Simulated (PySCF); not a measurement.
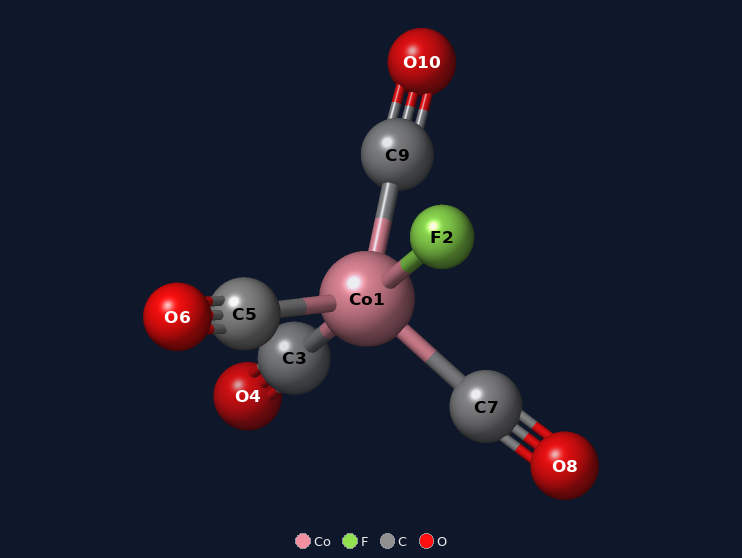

The species is neutral and a spin singlet. Computed geometry: PBE0-D3(BJ)/def2-SVP optimisation. No frequency run is at hand to confirm it as a minimum. Method: PBE/pcJ-1 (pcSseg-1 on Co) indirect spin-spin coupling, non-relativistic, gas phase (PySCF 2.14.0). Isotopes: 13C, 19F, 17O.

Give the spin–spin coupling constants of these pairs, with the number of bonds between them: F2/C3, F2/C5, F2/C7, F2/C9, F2/O10, F2/O8, F2/O4, F2/O6.

```
   pair  bonds apart  J (Hz)
 F2, C3            2    11.6
 F2, C5            2    13.8
 F2, C7            2    14.1
 F2, C9            2    14.2
F2, O10            3     4.3
 F2, O8            3     4.2
 F2, O4            3   −15.9
 F2, O6            3     4.5
```

Density functionals are unreliable for couplings to fluorine, so those rows may be far off.

Time and hardware: the PBE/pcJ-1 Co:pcSseg-1 indirect spin-spin coupling run behind this (10 atoms in its input) needed 2.4 min of wall time on one thread of Arm Neoverse V1, with a peak memory of 1.2 GiB. The host was shared, so the time is rough.
